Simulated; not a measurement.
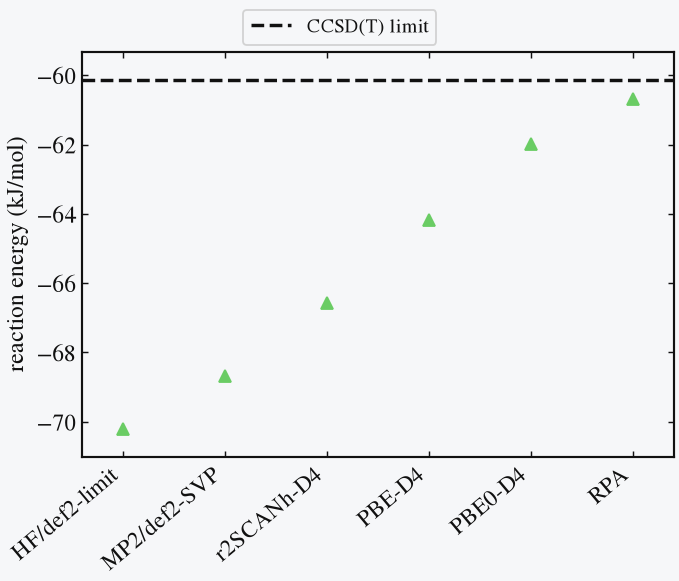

Electronic reaction energy of C₂H₉AlBN (CB[NH][AlH][CH3]) + H₂O (O) → CH₅AlO ([CH3][AlH][OH]) + CH₆BN (CBN) (SMILES in brackets) at several levels (functionals in def2-TZVPP unless a basis is named), isolated molecules at PBE0-D4 triple-zeta geometries, minima by their frequencies, no zero-point or thermal terms. The line is frozen-core CCSD(T) at the basis limit (MP2 extrapolated from triple and quadruple zeta, plus CCSD(T) less MP2 in a smaller set). RPA holds a correlation term that converges slowly with the basis, so part of the distance to the limit is basis error. The distance of MP2/def2-SVP to the limit includes basis error.

> What range do the values span, the line included?

From −70.2 kJ/mol (HF/def2-limit) to −60.1 kJ/mol (CCSD(T) limit).

> Give the values.

| level | kJ/mol | less CCSD(T) limit |
| --- | --- | --- |
| HF/def2-limit | −70.2 | −10.1 |
| MP2/def2-SVP | −68.7 | −8.6 |
| r2SCANh-D4 | −66.6 | −6.5 |
| PBE-D4 | −64.2 | −4.0 |
| PBE0-D4 | −62.0 | −1.8 |
| RPA | −60.7 | −0.6 |
| CCSD(T) limit | −60.1 | 0.0 |

Known limits of this run: one conformer of each flexible molecule.
